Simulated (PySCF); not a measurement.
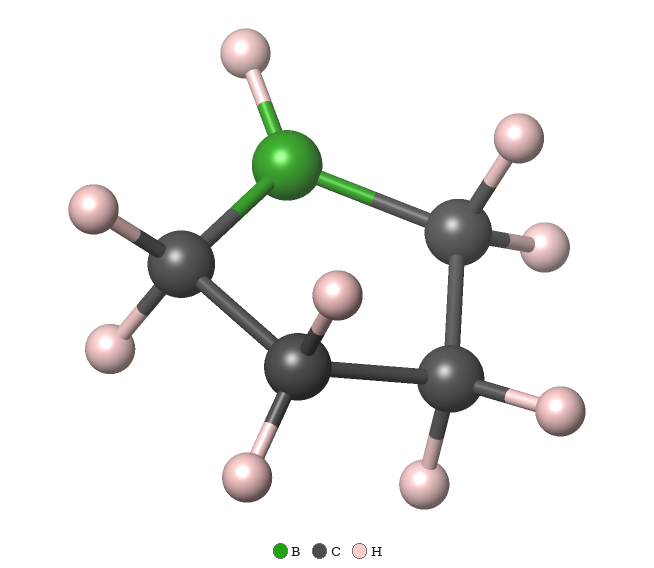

Geometry: a frame of a GFN2-xTB molecular-dynamics simulation, not a minimum. Level of theory: PBE0/def2-SVPD, gas phase (PySCF 2.14.0). Excitations: vertical, linear response.

Computed properties:

The species is C4H9B (`B1CCCC1`).
- dipole moment: 0.42 D
- HOMO energy (Kohn–Sham orbital): −8.38 eV
- LUMO energy (Kohn–Sham orbital): −0.72 eV
- HOMO–LUMO gap: 7.67 eV
- mean static polarisability: 59.4 bohr³
- lowest vertical singlet excitation: 6.05 eV
- its oscillator strength: 0.001

The TDDFT PBE0/def2-SVPD run behind this (14 atoms in its input) took 20 s on one thread (processor not recorded).
